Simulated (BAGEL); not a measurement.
**RI-MP2/6-31G(d) (density fitting with qzvpp-jkfit, spherical functions) run of CH3AlClFO (SMILES C[O][Al]([F])[Cl])**

Aim: the energy change on altering one bond length of CH3AlClFO at RI-MP2/6-31G* (density fitting with qzvpp-jkfit, spherical functions), from 2 runs. 

The results are computed with BAGEL 1.2.2.

1 further run of the same task is left out (set aside as unsound or not needed).

## (1) The system as given

CH3AlClFO: 8 atoms, total charge 0, spin state singlet. SMILES: `C[O][Al]([F])[Cl]`. The shape is that of a PBE0-D4/def2-TZVP optimisation. This is one conformer, not always the lowest.

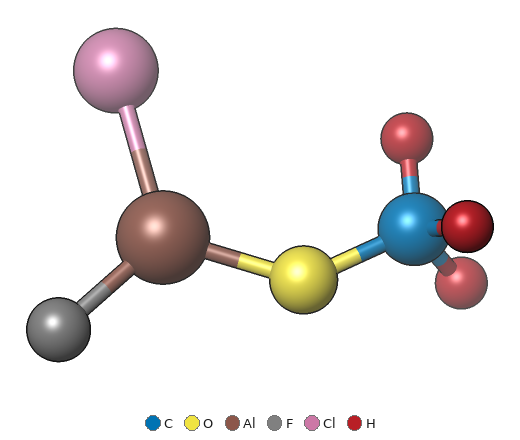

Viewed from a chosen angle; carbon blue, oxygen yellow, aluminium brown, fluorine grey, chlorine pink, hydrogen red.

## (2) The energy at RI-MP2/6-31G(d) (density fitting with qzvpp-jkfit, spherical functions)

File mp2.json:

```json
{ "bagel": [

{
  "title": "molecule",
  "basis": "6-31gs.json",
  "df_basis": "qzvpp-jkfit",
  "angstrom": "true",
  "geometry": [
    { "atom": "C", "xyz": [      -0.623500,      -0.334400,       1.085600 ] },
    { "atom": "O", "xyz": [       0.309000,      -0.603600,       0.074200 ] },
    { "atom": "Al", "xyz": [       0.868700,       0.181400,      -1.280700 ] },
    { "atom": "F", "xyz": [       2.009500,      -0.538900,      -2.203500 ] },
    { "atom": "Cl", "xyz": [       0.159600,       2.052200,      -1.836800 ] },
    { "atom": "H", "xyz": [      -0.125400,      -0.347400,       2.059100 ] },
    { "atom": "H", "xyz": [      -1.398200,      -1.106400,       1.087900 ] },
    { "atom": "H", "xyz": [      -1.107500,       0.640200,       0.958300 ] }
  ]
},

{ "title": "hf" },

{ "title": "mp2", "ncore": 13 }

]}
```

The basis set 6-31G* is read from a file made from the Basis Set Exchange's data (not shown).

The run is started by

```console
$ BAGEL_NUM_THREADS=1 BAGEL mp2.json > mp2.out
```

The program printed:

```text
* using 1 threads per process

  ===============================================================
  ===============================================================

  *** Geometry ***

  { "atom" : "C", "xyz" : [     -1.178244,     -0.631924,      2.051487 ] },
  { "atom" : "O", "xyz" : [      0.583925,     -1.140639,      0.140218 ] },
  { "atom" : "Al", "xyz" : [      1.641605,      0.342796,     -2.420172 ] },
  { "atom" : "F", "xyz" : [      3.797405,     -1.018373,     -4.164012 ] },
  { "atom" : "Cl", "xyz" : [      0.301600,      3.878096,     -3.471049 ] },
  { "atom" : "H", "xyz" : [     -0.236972,     -0.656491,      3.891135 ] },
  { "atom" : "H", "xyz" : [     -2.642215,     -2.090793,      2.055833 ] },
  { "atom" : "H", "xyz" : [     -2.092872,      1.209803,      1.810925 ] },

  Number of auxiliary basis functions:      539

  Since a DF basis is specified, we compute 2- and 3-index integrals:
    o Being stored without compression. Storage requirement is 0.030 GB

  Number of basis functions:       84
  Number of electrons      :       56

    * METHOD: MOLECULE                             0.31

  *** RHF ***

  === Nuclear Repulsion ===
   272.9131686643

      * DIIS with orbital gradients will be used.

  === RHF iteration (6-31gs.json) ===
      0       -915.22476623          0.02187052           0.11
      1       -915.38745886          0.01497392           0.11
      2       -915.49251091          0.00117336           0.11
      3       -915.49354023          0.00036103           0.10
      4       -915.49362606          0.00009081           0.08
      5       -915.49363277          0.00002432           0.08
      6       -915.49363348          0.00000896           0.11
      7       -915.49363360          0.00000191           0.11
      8       -915.49363361          0.00000062           0.11
      9       -915.49363361          0.00000024           0.11
     10       -915.49363361          0.00000008           0.11
     11       -915.49363361          0.00000003           0.11
     12       -915.49363361          0.00000001           0.11
     13       -915.49363361          0.00000000           0.11
    * SCF iteration converged.

    * Permanent dipole moment:
           (    0.525155,     0.017811,    -0.705153) a.u.

    * METHOD: HF                                   1.69

  *** RHF ***

  === Nuclear Repulsion ===
   272.9131686643

      * DIIS with orbital gradients will be used.

  === RHF iteration (6-31gs.json) ===
      0       -915.49363361          0.00000000           0.07
    * SCF iteration converged.

    * Permanent dipole moment:
           (    0.525155,     0.017811,    -0.705153) a.u.

  === DF-MP2 calculation ===

    * freezing 13 orbitals
    * 3-index integral transformation done
    * assembly done

      MP2 correlation energy:   -0.6527634855      0.04

      MP2 total energy:       -916.1463970928

    * METHOD: MP2                                  0.22

  ===============================================================
```

Wall time 2.4 s (1 thread of Arm Neoverse V2, shared host); peak memory 0.13 GiB.

## (3) The distorted shape

File calc.json:

```json
{ "bagel" : [

{
  "title" : "molecule",
  "basis" : "6-31gs.json",
  "df_basis" : "qzvpp-jkfit",
  "angstrom" : "true",
  "geometry" : [
    { "atom" : "C", "xyz" : [   -0.903251,   -0.253640,    1.389021 ] },
    { "atom" : "O", "xyz" : [    0.309000,   -0.603600,    0.074200 ] },
    { "atom" : "Al", "xyz" : [    0.868700,    0.181400,   -1.280700 ] },
    { "atom" : "F", "xyz" : [    2.009500,   -0.538900,   -2.203500 ] },
    { "atom" : "Cl", "xyz" : [    0.159600,    2.052200,   -1.836800 ] },
    { "atom" : "H", "xyz" : [   -0.405151,   -0.266640,    2.362521 ] },
    { "atom" : "H", "xyz" : [   -1.677951,   -1.025640,    1.391321 ] },
    { "atom" : "H", "xyz" : [   -1.387251,    0.720960,    1.261721 ] }
  ]
},
{ "title" : "hf" },
{ "title" : "mp2", "ncore" : 13 }

]}
```

The basis set 6-31G* is read from a file made from the Basis Set Exchange's data (not shown).

The run is started by

```console
$ BAGEL_NUM_THREADS=1 BAGEL calc.json > calc.out
```

The program printed:

```text
* using 1 threads per process

  ===============================================================
  ===============================================================

  *** Geometry ***

  { "atom" : "C", "xyz" : [     -1.706897,     -0.479310,      2.624869 ] },
  { "atom" : "O", "xyz" : [      0.583925,     -1.140639,      0.140218 ] },
  { "atom" : "Al", "xyz" : [      1.641605,      0.342796,     -2.420172 ] },
  { "atom" : "F", "xyz" : [      3.797405,     -1.018373,     -4.164012 ] },
  { "atom" : "Cl", "xyz" : [      0.301600,      3.878096,     -3.471049 ] },
  { "atom" : "H", "xyz" : [     -0.765624,     -0.503877,      4.464518 ] },
  { "atom" : "H", "xyz" : [     -3.170868,     -1.938179,      2.629216 ] },
  { "atom" : "H", "xyz" : [     -2.621524,      1.362417,      2.384307 ] },

  Number of auxiliary basis functions:      539

  Since a DF basis is specified, we compute 2- and 3-index integrals:
    o Being stored without compression. Storage requirement is 0.030 GB

  Number of basis functions:       84
  Number of electrons      :       56

    * METHOD: MOLECULE                             0.30

  *** RHF ***

  === Nuclear Repulsion ===
   263.2513846877

      * DIIS with orbital gradients will be used.

  === RHF iteration (6-31gs.json) ===
      0       -915.10594652          0.02396299           0.11
      1       -915.24739383          0.01921309           0.11
      2       -915.42309372          0.00184458           0.11
      3       -915.42493426          0.00092659           0.08
      4       -915.42543212          0.00013856           0.08
      5       -915.42545508          0.00005106           0.10
      6       -915.42545902          0.00002391           0.11
      7       -915.42546004          0.00000569           0.11
      8       -915.42546011          0.00000232           0.11
      9       -915.42546011          0.00000100           0.11
     10       -915.42546012          0.00000041           0.11
     11       -915.42546012          0.00000021           0.11
     12       -915.42546012          0.00000007           0.11
     13       -915.42546012          0.00000002           0.09
     14       -915.42546012          0.00000001           0.08
    * SCF iteration converged.

    * Permanent dipole moment:
           (    1.026928,    -0.029918,    -1.326265) a.u.

    * METHOD: HF                                   1.74

  *** RHF ***

  === Nuclear Repulsion ===
   263.2513846877

      * DIIS with orbital gradients will be used.

  === RHF iteration (6-31gs.json) ===
      0       -915.42546012          0.00000000           0.11
    * SCF iteration converged.

    * Permanent dipole moment:
           (    1.026928,    -0.029918,    -1.326265) a.u.

  === DF-MP2 calculation ===

    * freezing 13 orbitals
    * 3-index integral transformation done
    * assembly done

      MP2 correlation energy:   -0.6656894984      0.06

      MP2 total energy:       -916.0911496140

    * METHOD: MP2                                  0.28

  ===============================================================
```

Wall time 2.5 s (1 thread of Arm Neoverse V2, shared host); peak memory 0.13 GiB.

## (4) Results

At RI-MP2/6-31G* (density fitting with qzvpp-jkfit, spherical functions), 13 core orbitals frozen:

| quantity | value |
| --- | --- |
| first shape: total energy | -916.14640 Eh |
| first shape: correlation energy (13 core orbitals frozen) | -652.8 mEh |
| distorted shape: total energy | -916.09115 Eh |
| distorted shape: correlation energy (13 core orbitals frozen) | -665.7 mEh |
| energy change with the C1–O2 bond stretched from 1.402 to 1.822 Å | 1.503 eV |

In words: With the C1–O2 bond stretched from 1.402 to 1.822 Å the energy rises by 1.50 eV (35 kcal/mol). The first shape isn't relaxed at this level, so the change isn't measured from a minimum.
